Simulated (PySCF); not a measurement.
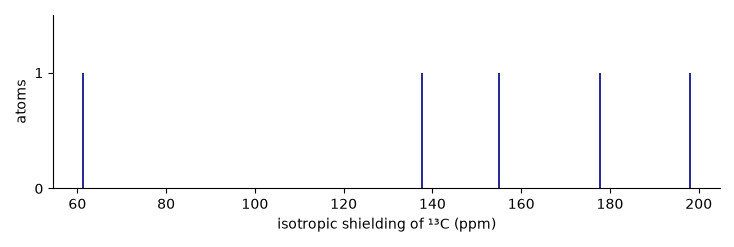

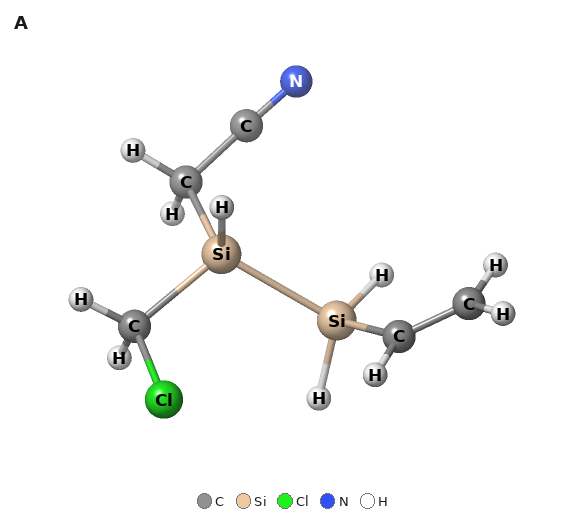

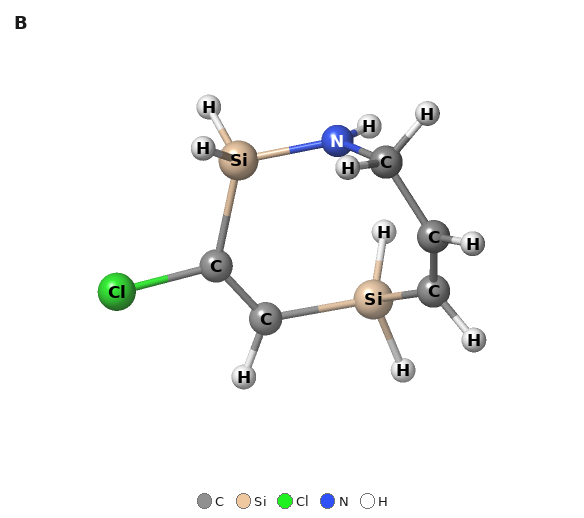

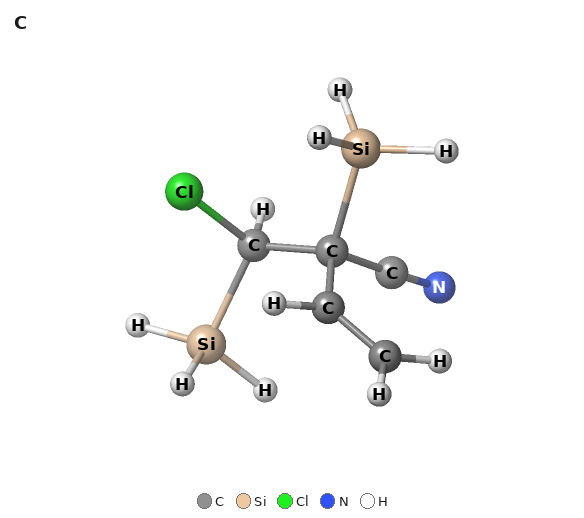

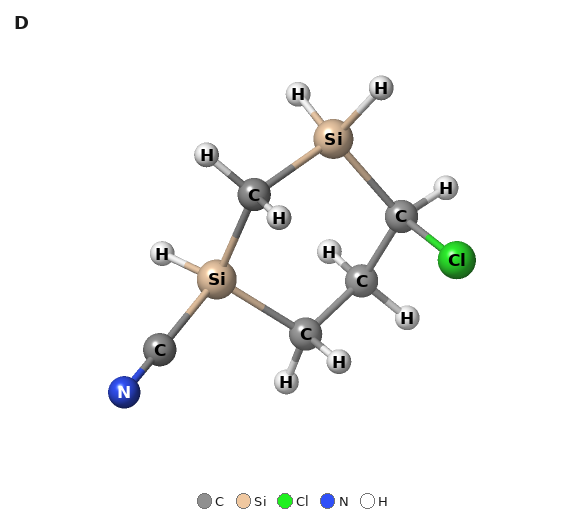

The sticks are computed shieldings of one of the molecules, for one fixed geometry (GFN2-xTB) with near-equal lines merged to their mean. Low shielding means a high chemical shift. Method: GIAO PBE0/pcSseg-1 NMR shielding, non-relativistic, gas phase (PySCF 2.14.0).

Which molecule gives this pattern?

D, `N#C[Si@@H]1CC[C@H](Cl)[SiH2]C1`. Its 5 C atoms give lines at 61.4, 137.7, 155.1, 177.6, 198.0 ppm.

The geometry is semi-empirical. Around Si such bond lengths and angles can be off by a tenth of an ångström or more and by several degrees, and values that hang on the shape move with them.

Time and hardware: 4 timed runs behind this (PBE0/pcSseg-1 NMR shielding; inputs of 19 atoms) needed 91 s to 1.9 min of wall time each, on one thread of Arm Neoverse N1. The hosts were shared, so the times are rough.
